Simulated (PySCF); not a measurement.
# Ways to converge the SCF of NaY

The same problem is solved with other solver options, one edit a run.

Method: each script names its method and basis; program: PySCF 2.14.0.

3 further runs of the same task are left out: 1 for a known fault of the program, 2 that didn't finish.

## (1) Starting geometry

NaY: 2 atoms, charge 0, spin multiplicity 1.

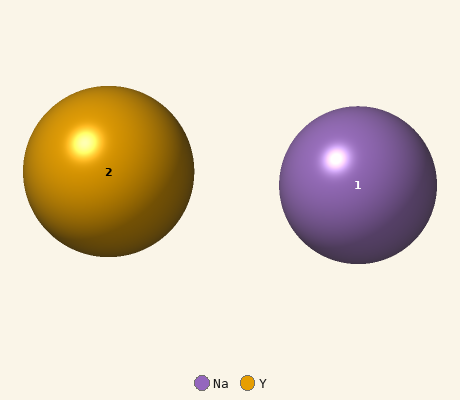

The starting geometry (sodium purple, yttrium amber); atoms are numbered from 1 in the order of the file.

## (2) Base script

The input, input.py:

```python
from pyscf import gto, scf

mol = gto.M(
    atom='Na 0 0 0; Y 0 0 2.736',
    basis='jorge-dzp',
    charge=0,
    spin=0,
    symmetry=True,
    verbose=4,
)
mf = scf.RHF(mol)
mf.kernel()
mf.dip_moment()
print('orbital energies (hartree):', mf.mo_energy[..., max(0, mol.nelec[1]-3):mol.nelec[0]+3].round(4))
```

Command:

```sh
$ OMP_NUM_THREADS=1 python input.py
```

Its log is not repeated here.

Base result: E(SCF) = -3493.216088 Eh, 12 cycles, μ = 0.54 D.

No relativity is included for the heavy element. The bond length is a typed value, not an optimised one.

## (3) Smearing width 0.05 hartree

Edit 1 changes smearing width: none → 0.05 hartree.

Edit input.py of step 2 so:

```diff
@@ -11,2 +11,3 @@
 mf = scf.RHF(mol)
+mf = scf.addons.smearing_(mf, sigma=0.05, method='fermi')
 mf.kernel()
```

Command:

```sh
$ OMP_NUM_THREADS=1 python input.py
```

Output:

```text
PySCF version 2.14.0

[INPUT] verbose = 4
[INPUT] num. atoms = 2
[INPUT] num. electrons = 50
[INPUT] charge = 0
[INPUT] spin (= nelec alpha-beta = 2S) = 0
[INPUT] symmetry True subgroup None
[INPUT] Mole.unit = angstrom
[INPUT] Symbol           X                Y                Z      unit          X                Y                Z       unit  Magmom
[INPUT]  1 Na     0.000000000000   0.000000000000   0.000000000000 AA    0.000000000000   0.000000000000   0.000000000000 Bohr   0.0
[INPUT]  2 Y      0.000000000000   0.000000000000   2.736000000000 AA    0.000000000000   0.000000000000   5.170290676810 Bohr   0.0

nuclear repulsion = 82.9740582911842
point group symmetry = Coov
symmetry origin: [0.         0.         4.03282673]
symmetry axis x: [1. 0. 0.]
symmetry axis y: [0. 1. 0.]
symmetry axis z: [0. 0. 1.]
num. orbitals of irrep A1 = 30
num. orbitals of irrep E1x = 15
num. orbitals of irrep E1y = 15
num. orbitals of irrep E2x = 5
num. orbitals of irrep E2y = 5
num. orbitals of irrep E3x = 1
num. orbitals of irrep E3y = 1
number of shells = 30
number of NR pGTOs = 155
number of NR cGTOs = 72
basis = jorge-dzp
ecp = {}

******** <class 'pyscf.scf.smearing.SmearingSymAdaptedRHF'> ********
method = SmearingSymAdaptedRHF
initial guess = minao
damping factor = 0
level_shift factor = 0
DIIS = <class 'pyscf.scf.diis.CDIIS'>
diis_start_cycle = 1
diis_space = 8
diis_damp = 0
SCF conv_tol = 1e-09
SCF conv_tol_grad = None
SCF max_cycles = 50
direct_scf = True
direct_scf_tol = 1e-13
Freeze 0 electrons in irreps []
    50 free electrons in irreps A1 E1x E1y E2x E2y E3x E3y
Set gradient conv threshold to 3.16228e-05
Initial guess from minao.
init E= -3486.79844564542
    sigma = 0.05  Optimized mu = -0.164463387248  entropy = 6.79917565457
    Total E(T) = -3492.97842720561  Free energy = -3493.31838598834  E0 = -3493.14840659698
cycle= 1 E= -3492.97842720561  delta_E= -6.18  |g|= 0.658  |ddm|= 1.68
    sigma = 0.05  Optimized mu = -0.100103916082  entropy = 7.37214573652
    Total E(T) = -3492.95332772563  Free energy = -3493.32193501246  E0 = -3493.13763136904
cycle= 2 E= -3492.95332772563  delta_E= 0.0251  |g|= 0.241  |ddm|= 1.53
    sigma = 0.05  Optimized mu = -0.158363749425  entropy = 7.18991638619
    Total E(T) = -3492.95772624707  Free energy = -3493.31722206638  E0 = -3493.13747415672
cycle= 3 E= -3492.95772624707  delta_E= -0.0044  |g|= 0.245  |ddm|= 1.21
    sigma = 0.05  Optimized mu = -0.123497418969  entropy = 7.38712711888
    Total E(T) = -3492.97487826  Free energy = -3493.34423461594  E0 = -3493.15955643797
cycle= 4 E= -3492.97487826  delta_E= -0.0172  |g|= 0.0106  |ddm|= 0.645
    sigma = 0.05  Optimized mu = -0.122781134185  entropy = 7.39128106587
    Total E(T) = -3492.97480271338  Free energy = -3493.34436676667  E0 = -3493.15958474002
cycle= 5 E= -3492.97480271338  delta_E= 7.55e-05  |g|= 0.0119  |ddm|= 0.0696
    sigma = 0.05  Optimized mu = -0.124431747844  entropy = 7.38218189341
    Total E(T) = -3492.97538632225  Free energy = -3493.34449541692  E0 = -3493.15994086958
cycle= 6 E= -3492.97538632225  delta_E= -0.000584  |g|= 0.00845  |ddm|= 0.0606
    sigma = 0.05  Optimized mu = -0.123853282907  entropy = 7.38550325686
    Total E(T) = -3492.97526004714  Free energy = -3493.34453520999  E0 = -3493.15989762856
cycle= 7 E= -3492.97526004714  delta_E= 0.000126  |g|= 0.00152  |ddm|= 0.0323
    sigma = 0.05  Optimized mu = -0.12354893381  entropy = 7.38782050634
    Total E(T) = -3492.97515012202  Free energy = -3493.34454114734  E0 = -3493.15984563468
cycle= 8 E= -3492.97515012202  delta_E= 0.00011  |g|= 0.000458  |ddm|= 0.013
    sigma = 0.05  Optimized mu = -0.123589606224  entropy = 7.38838332524
    Total E(T) = -3492.97512282288  Free energy = -3493.34454198914  E0 = -3493.15983240601
cycle= 9 E= -3492.97512282288  delta_E= 2.73e-05  |g|= 7.68e-05  |ddm|= 0.00525
    sigma = 0.05  Optimized mu = -0.123598995618  entropy = 7.38823225199
    Total E(T) = -3492.97513040866  Free energy = -3493.34454202126  E0 = -3493.15983621496
cycle= 10 E= -3492.97513040866  delta_E= -7.59e-06  |g|= 2.31e-05  |ddm|= 0.00108
    sigma = 0.05  Optimized mu = -0.123600699865  entropy = 7.38813836432
    Total E(T) = -3492.97513510735  Free energy = -3493.34454202557  E0 = -3493.15983856646
cycle= 11 E= -3492.97513510735  delta_E= -4.7e-06  |g|= 2.37e-05  |ddm|= 0.000538
    sigma = 0.05  Optimized mu = -0.123599138229  entropy = 7.38810376614
    Total E(T) = -3492.97513683821  Free energy = -3493.34454202651  E0 = -3493.15983943236
cycle= 12 E= -3492.97513683821  delta_E= -1.73e-06  |g|= 2.02e-06  |ddm|= 0.000249
    sigma = 0.05  Optimized mu = -0.123598893674  entropy = 7.38809043868
    Total E(T) = -3492.97513750464  Free energy = -3493.34454202657  E0 = -3493.1598397656
cycle= 13 E= -3492.97513750464  delta_E= -6.66e-07  |g|= 1.81e-06  |ddm|= 8.28e-05
    sigma = 0.05  Optimized mu = -0.123599149833  entropy = 7.38808782018
    Total E(T) = -3492.97513763556  Free energy = -3493.34454202657  E0 = -3493.15983983106
cycle= 14 E= -3492.97513763556  delta_E= -1.31e-07  |g|= 3.69e-07  |ddm|= 1.1e-05
    sigma = 0.05  Optimized mu = -0.123599095052  entropy = 7.38808768742
    Total E(T) = -3492.9751376422  Free energy = -3493.34454202657  E0 = -3493.15983983439
cycle= 15 E= -3492.9751376422  delta_E= -6.65e-09  |g|= 7.94e-08  |ddm|= 2.23e-06
    sigma = 0.05  Optimized mu = -0.123599092648  entropy = 7.38808768956
    Total E(T) = -3492.9751376421  Free energy = -3493.34454202657  E0 = -3493.15983983434
cycle= 16 E= -3492.9751376421  delta_E= 1.07e-10  |g|= 9.21e-08  |ddm|= 1.21e-07
    sigma = 0.05  Optimized mu = -0.12359911269  entropy = 7.38808759678
    Total E(T) = -3492.97513764674  Free energy = -3493.34454202657  E0 = -3493.15983983666
Extra cycle  E= -3492.97513764674  delta_E= -4.64e-09  |g|= 1.11e-07  |ddm|= 5.2e-07
converged SCF energy = -3492.97513764674
Dipole moment(X, Y, Z, Debye):  0.00000,  0.00000, -0.04753
orbital energies (hartree): [-1.4345 -0.2685 -0.0641 -0.033  -0.033  -0.0029]
```

It took 2.5 s on 1 thread of Arm Neoverse N1, shared host.

Result: E(SCF) = -3492.975138 Eh (+6.5566 eV from the base), μ = 0.05 D.

The energy is that at the smeared occupations, without the entropy term.

## (4) Point-group symmetry off

Edit 2 changes point-group symmetry: on → off.

Edit input.py of step 2 so:

```diff
@@ -7,3 +7,2 @@
     spin=0,
-    symmetry=True,
     verbose=4,
```

Command:

```sh
$ OMP_NUM_THREADS=1 python input.py
```

Output, shortened:

```text
[lines on the frontier levels of each cycle are left out]
[... 7 set-up lines left out, the same as in an earlier log ...]
[INPUT] symmetry False subgroup None
[... 12 set-up lines left out, the same as in an earlier log ...]
******** <class 'pyscf.scf.hf.RHF'> ********
method = RHF
[... 14 set-up lines left out, the same as in an earlier log ...]
init E= -3486.79844564542
cycle= 1 E= -3493.19518571897  delta_E= -6.4  |g|= 0.879  |ddm|= 6.06
cycle= 2 E= -3493.20765627205  delta_E= -0.0125  |g|= 0.101  |ddm|= 0.737
cycle= 3 E= -3493.21093432976  delta_E= -0.00328  |g|= 0.0267  |ddm|= 0.396
cycle= 4 E= -3493.21303245902  delta_E= -0.0021  |g|= 0.0203  |ddm|= 0.461
cycle= 5 E= -3493.215584208  delta_E= -0.00255  |g|= 0.00865  |ddm|= 1.16
cycle= 6 E= -3493.21592901043  delta_E= -0.000345  |g|= 0.00508  |ddm|= 0.474
cycle= 7 E= -3493.21606602331  delta_E= -0.000137  |g|= 0.00198  |ddm|= 0.354
cycle= 8 E= -3493.21608608788  delta_E= -2.01e-05  |g|= 0.000653  |ddm|= 0.157
cycle= 9 E= -3493.21608757  delta_E= -1.48e-06  |g|= 0.00022  |ddm|= 0.0268
cycle= 10 E= -3493.21608768036  delta_E= -1.1e-07  |g|= 7.29e-05  |ddm|= 0.00789
cycle= 11 E= -3493.21608769775  delta_E= -1.74e-08  |g|= 1.66e-05  |ddm|= 0.0019
cycle= 12 E= -3493.21608769846  delta_E= -7.08e-10  |g|= 4.08e-06  |ddm|= 0.000401
Extra cycle  E= -3493.2160876985  delta_E= -4.18e-11  |g|= 2.09e-06  |ddm|= 5.79e-05
converged SCF energy = -3493.2160876985
Dipole moment(X, Y, Z, Debye):  0.00000, -0.00000, -0.54238
orbital energies (hartree): [-1.372  -0.2389 -0.1648  0.0129  0.0129  0.0237]
```

Wall time 2.4 s (1 thread of Arm Neoverse N1, shared host).

Outcome: E(SCF) = -3493.216088 Eh (no change), 12 cycles, μ = 0.54 D.

## (5) Second-order solver on

Edit 3 changes second-order solver: off → on.

Edit input.py of step 2 so:

```diff
@@ -11,2 +11,3 @@
 mf = scf.RHF(mol)
+mf = mf.newton()
 mf.kernel()
```

Command:

```sh
$ OMP_NUM_THREADS=1 python input.py
```

Output:

```text
[... 34 set-up lines left out, the same as in an earlier log ...]
******** <class 'pyscf.soscf.newton_ah.SecondOrderSymAdaptedRHF'> ********
method = SecondOrderSymAdaptedRHF
[... 12 set-up lines left out, the same as in an earlier log ...]
******** <class 'pyscf.scf.hf_symm.SymAdaptedRHF'> Newton solver flags ********
SCF tol = 1e-09
conv_tol_grad = None
max. SCF cycles = 50
[... 2 set-up lines left out, the same as in an earlier log ...]
max_cycle_inner = 12
max_stepsize = 0.05
ah_start_tol = 1e+09
ah_level_shift = 0
ah_conv_tol = 1e-12
ah_lindep = 1e-14
ah_start_cycle = 1
ah_max_cycle = 40
ah_grad_trust_region = 2.5
kf_interval = 4
kf_trust_region = 5
canonicalization = True
Set conv_tol_grad to 3.16228e-05
[... 1 set-up line left out, the same as in an earlier log ...]
Initial guess E= -3493.19518571897  |g|= 0.879473
macro= 0  E= -3493.21225252392  delta_E= -0.0170668  |g|= 0.420602  3 KF 15 JK
macro= 1  E= -3493.21608769827  delta_E= -0.00383517  |g|= 8.89546e-05  4 KF 16 JK
macro= 2  E= -3493.21608769829  delta_E= -2.00089e-11  |g|= 1.04333e-05  1 KF 2 JK
Canonicalize SCF orbitals
macro X = 3  E=-3493.21608769829  |g|= 1.04333e-05  total 9 KF 37 JK
converged SCF energy = -3493.21608769829
Dipole moment(X, Y, Z, Debye):  0.00000,  0.00000, -0.54265
orbital energies (hartree): [-1.372  -0.2388 -0.1648  0.0129  0.0129  0.0237]
```

Run time: 3 s. Hardware: 1 thread of Arm Neoverse N1, shared host; peak memory 0.15 GiB.

This run: E(SCF) = -3493.216088 Eh (no change), 3 macro-iterations, μ = 0.54 D.

## (6) All runs together

| run | E(SCF) (hartree) | from base (eV) | cycles | gap (eV) | SCF dipole (D) |
| --- | --- | --- | --- | --- | --- |
| base | -3493.216088 | 0 | 12 | 4.84 | 0.54 |
| smearing width 0.05 hartree | -3492.975138 | +6.5566 | 16 | n/a | 0.05 |
| point-group symmetry off | -3493.216088 | 0.0000 | 12 | 4.84 | 0.54 |
| second-order solver on | -3493.216088 | 0.0000 | 3 macro | 4.84 | 0.54 |

Wall time on 1 thread of Arm Neoverse N1, shared host, start-up included: base 2.4 s; smearing width 0.05 hartree 2.5 s; point-group symmetry off 2.4 s; second-order solver on 3 s.

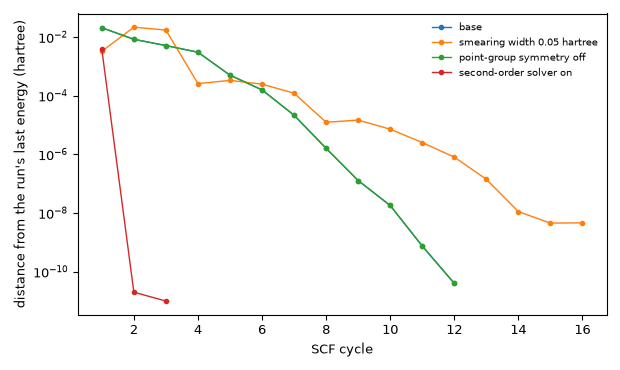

Convergence of the SCF energy, run by run.

**Reading.** No change of the SCF energy comes from point-group symmetry off or second-order solver on.
